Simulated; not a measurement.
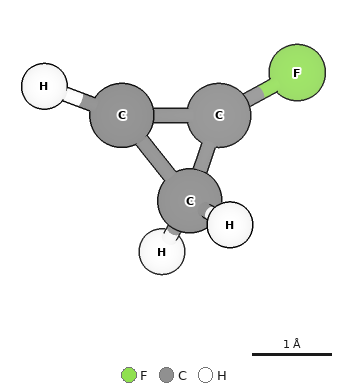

This is the input geometry for a relaxation of C3H3F. The picture is a ball-and-stick view, seen at a tilt.



Level of theory: RKS PBE-D4/def2-SVP.

Input
```yaml
crystal:
  periodic: [false, false, false]
  atoms:
    - {symbol: F, position_ang: [-1.599997, -1.007613, 0.738135]}
    - {symbol: C, position_ang: [-0.526492, -0.467012, 0.272130]}
    - {symbol: C, position_ang: [0.783388, -0.470499, -0.153337]}
    - {symbol: C, position_ang: [-0.111076, 0.612517, -0.096077]}
    - {symbol: H, position_ang: [1.822293, -0.841167, -0.411368]}
    - {symbol: H, position_ang: [0.115200, 1.285448, 0.745044]}
    - {symbol: H, position_ang: [-0.483317, 0.888327, -1.094527]}
basis:
  gaussian: {orbitals: def2-SVP}
hamiltonian: {xc: pbe, dispersion: d4}
relax: {f_tol: 0.03, max_steps: 250}
```

Launched with:
```bash
dft run in.yaml --threads 2 --pin off --events-out ev --progress --plain --max-ram 4352MiB
```

What does the optimiser find from here?

Answer. The largest move after the best rigid fit is that of F1, 0.31 Å. By element the largest moves are F 0.31 Å, H 0.28 Å, C 0.15 Å. Among the contacts that change: C2–C4 1.214 → 1.478 Å, C3–C4 1.406 → 1.560 Å, C2–C3 1.377 → 1.302 Å, C3–H5 1.133 → 1.092 Å. Among the angles between lasting bonds that change: H6–C4–H7 127.6° → 113.1°, C2–C4–C3 62.9° → 50.7°, C2–C3–C4 51.7° → 61.4°. The energy falls by 2.867 eV in 6 geometry steps. Largest force component: 17 eV/Å at the start, 0.0089 eV/Å at the end.

Step by step:

```json
{"step": "0", "E − E(0), eV": "0.0000", "largest force component, eV/Å": "16.8386"}
{"step": "1", "E − E(0), eV": "-2.4895", "largest force component, eV/Å": "4.6742"}
{"step": "2", "E − E(0), eV": "-2.8348", "largest force component, eV/Å": "1.4568"}
{"step": "3", "E − E(0), eV": "-2.8611", "largest force component, eV/Å": "0.3995"}
{"step": "4", "E − E(0), eV": "-2.8659", "largest force component, eV/Å": "0.0959"}
{"step": "5", "E − E(0), eV": "-2.8665", "largest force component, eV/Å": "0.0434"}
{"step": "6", "E − E(0), eV": "-2.8666", "largest force component, eV/Å": "0.0089"}
```

The structure at the end:

```xyz
7

F    -1.5116   -1.3039    0.7733
C    -0.5040   -0.5995    0.2934
C     0.7314   -0.5659   -0.1158
C    -0.0971    0.7560   -0.1316
H     1.7096   -0.9966   -0.3412
H     0.1169    1.5414    0.6249
H    -0.4453    1.1684   -1.1030
```

After the run, drawn alike:

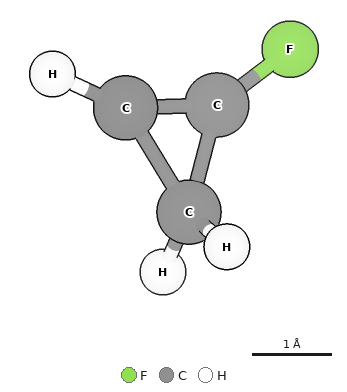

The run behind this (7 atoms in its input) took 9.5 s of wall time on 2 threads of Intel Xeon Platinum 8259CL. The host was shared with other jobs. The program was a development build.
